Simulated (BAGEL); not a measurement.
# C2BCl2 (SMILES [C]#CB(Cl)Cl) at UHF/3-21G (density fitting with qzvpp-jkfit)

What is the vertical doublet–quartet gap of C2BCl2 at UHF/3-21G (density fitting with qzvpp-jkfit)? 

Program for the calculation: BAGEL 1.2.2.

4 further runs of the same task are left out: 3 that didn't finish, 1 set aside as unsound or not needed.

## Step 1: The structure to begin with

C2BCl2 has 5 atoms, charge 0, and is taken as a doublet. SMILES: `[C]#CB(Cl)Cl`. Geometry: relaxed at GFN2-xTB.

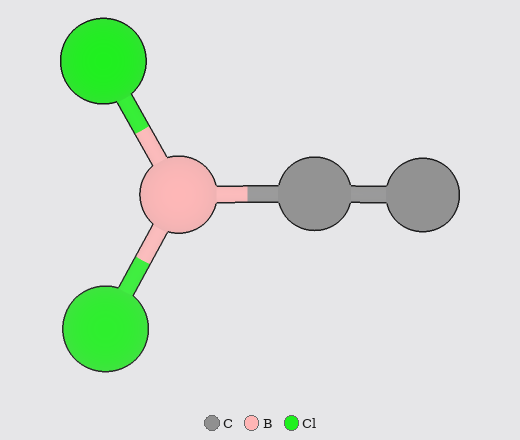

The structure, seen from a chosen angle (carbon grey, boron pink, chlorine green).

## Step 2: The energy at UHF/3-21G (density fitting with qzvpp-jkfit)

input.json

```json
{ "bagel": [

{
  "title": "molecule",
  "basis": "3-21g",
  "df_basis": "qzvpp-jkfit",
  "angstrom": "true",
  "geometry": [
    { "atom": "C", "xyz": [    1.022170,   -1.430340,    1.328810 ] },
    { "atom": "C", "xyz": [    0.457370,   -0.658170,    0.598230 ] },
    { "atom": "B", "xyz": [   -0.240250,    0.336430,   -0.311510 ] },
    { "atom": "Cl", "xyz": [   -1.635060,   -0.164590,   -1.164990 ] },
    { "atom": "Cl", "xyz": [    0.395780,    1.916670,   -0.450540 ] }
  ]
},
{ "title": "uhf", "nopen": 1 },
{ "title": "print", "file": "orbitals.molden", "orbitals": "true" }

]}
```

Started as:

```
BAGEL_NUM_THREADS=1 BAGEL input.json > input.out
```

The log of the run:

```text
* using 1 threads per process

  ===============================================================
  ===============================================================

  *** Geometry ***

  { "atom" : "C", "xyz" : [      1.931621,     -2.702951,      2.511087 ] },
  { "atom" : "C", "xyz" : [      0.864304,     -1.243761,      1.130491 ] },
  { "atom" : "B", "xyz" : [     -0.454007,      0.635761,     -0.588669 ] },
  { "atom" : "Cl", "xyz" : [     -3.089816,     -0.311030,     -2.201512 ] },
  { "atom" : "Cl", "xyz" : [      0.747916,      3.621981,     -0.851397 ] },

  Number of auxiliary basis functions:      481

  Since a DF basis is specified, we compute 2- and 3-index integrals:
    o Being stored without compression. Storage requirement is 0.011 GB

  Number of basis functions:       53
  Number of electrons      :       51

    * METHOD: MOLECULE                             0.14

  *** Open-shell HF ***

  === Nuclear Repulsion ===
   202.6734815190

      * DIIS with orbital gradients will be used.

  === UHF iteration (3-21g) ===
      0      -1014.24874673          0.02716427           0.07
      1      -1014.34494268          0.01270506           0.07
      2      -1014.36565328          0.00662147           0.07
      3      -1014.37157675          0.00344239           0.07
      4      -1014.37561254          0.00201771           0.07
      5      -1014.37846496          0.00079391           0.07
      6      -1014.38160822          0.00042601           0.07
      7      -1014.38435460          0.00032903           0.07
      8      -1014.38622176          0.00027876           0.08
      9      -1014.38759290          0.00015613           0.07
     10      -1014.38748100          0.00011770           0.07
     11      -1014.38757657          0.00005303           0.07
     12      -1014.38760035          0.00001108           0.07
     13      -1014.38760103          0.00000451           0.07
     14      -1014.38760104          0.00000278           0.07
     15      -1014.38760105          0.00000124           0.07
     16      -1014.38760105          0.00000046           0.07
     17      -1014.38760105          0.00000021           0.07
     18      -1014.38760105          0.00000017           0.07
     19      -1014.38760105          0.00000010           0.07
     20      -1014.38760105          0.00000003           0.07
     21      -1014.38760105          0.00000001           0.07
     22      -1014.38760105          0.00000001           0.07
    * SCF iteration converged.

    * S^2 (UHF) is 1.2036

    * Permanent dipole moment:
           (   -0.291932,     0.401800,    -0.379037) a.u.

    * METHOD: UHF                                  1.71

    * METHOD: PRINT                                0.01

  ===============================================================
```

Wall time 2.1 s (1 thread of Arm Neoverse V2, shared host); peak memory 0.084 GiB.

## Step 3: The quartet at the same level

input.json, as its differences from that of step 2:

```diff
@@ -15,3 +15,3 @@
 },
-{ "title": "uhf", "nopen": 1 },
+{ "title": "uhf", "nopen": 3 },
 { "title": "print", "file": "orbitals.molden", "orbitals": "true" }
```

Started as:

```
BAGEL_NUM_THREADS=1 BAGEL input.json > input.out
```

The log of the run:

```text
* using 1 threads per process

  ===============================================================
  ===============================================================

  *** Geometry ***

  { "atom" : "C", "xyz" : [      1.931621,     -2.702951,      2.511087 ] },
  { "atom" : "C", "xyz" : [      0.864304,     -1.243761,      1.130491 ] },
  { "atom" : "B", "xyz" : [     -0.454007,      0.635761,     -0.588669 ] },
  { "atom" : "Cl", "xyz" : [     -3.089816,     -0.311030,     -2.201512 ] },
  { "atom" : "Cl", "xyz" : [      0.747916,      3.621981,     -0.851397 ] },

  Number of auxiliary basis functions:      481

  Since a DF basis is specified, we compute 2- and 3-index integrals:
    o Being stored without compression. Storage requirement is 0.011 GB

  Number of basis functions:       53
  Number of electrons      :       51

    * METHOD: MOLECULE                             0.14

  *** Open-shell HF ***

  === Nuclear Repulsion ===
   202.6734815190

      * DIIS with orbital gradients will be used.

  === UHF iteration (3-21g) ===
      0      -1014.11617159          0.02223762           0.07
      1      -1014.20480554          0.01003172           0.07
      2      -1014.22926973          0.00587678           0.07
      3      -1014.23767288          0.00344338           0.07
      4      -1014.24337489          0.00176278           0.07
      5      -1014.24426829          0.00103711           0.07
      6      -1014.24502968          0.00050485           0.07
      7      -1014.24524779          0.00018017           0.07
      8      -1014.24527452          0.00006670           0.07
      9      -1014.24527698          0.00003528           0.08
     10      -1014.24527877          0.00002343           0.07
     11      -1014.24527949          0.00001036           0.07
     12      -1014.24527969          0.00000315           0.07
     13      -1014.24527969          0.00000173           0.07
     14      -1014.24527970          0.00000123           0.07
     15      -1014.24527970          0.00000070           0.07
     16      -1014.24527970          0.00000057           0.07
     17      -1014.24527970          0.00000058           0.07
     18      -1014.24527970          0.00000057           0.07
     19      -1014.24527970          0.00000046           0.07
     20      -1014.24527970          0.00000030           0.07
     21      -1014.24527970          0.00000020           0.07
     22      -1014.24527970          0.00000012           0.07
     23      -1014.24527970          0.00000005           0.07
     24      -1014.24527970          0.00000001           0.07
     25      -1014.24527970          0.00000001           0.07
    * SCF iteration converged.

    * S^2 (UHF) is 3.8034

    * Permanent dipole moment:
           (   -0.833723,     1.172474,    -1.086590) a.u.

    * METHOD: UHF                                  1.84

    * METHOD: PRINT                                0.01

  ===============================================================
```

Run time: 2.2 s. Hardware: 1 thread of Arm Neoverse V2, shared host; peak memory 0.084 GiB.

## Step 4: Results

Level: UHF/3-21G (density fitting with qzvpp-jkfit).

| quantity | value |
| --- | --- |
| doublet: total energy | -1014.38760 Eh |
| doublet: dipole moment | 1.59 D |
| doublet: ⟨S²⟩ | 1.204 |
| quartet: total energy | -1014.24528 Eh |
| quartet: dipole moment | 4.58 D |
| quartet: ⟨S²⟩ | 3.803 |
| vertical energy of the quartet above the doublet | 3.873 eV |

In words: At this shape the quartet lies 3.87 eV (89 kcal/mol) above the doublet. ⟨S²⟩ (doublet) is 1.20 where a pure doublet has 0.75: the reference is spin-contaminated.
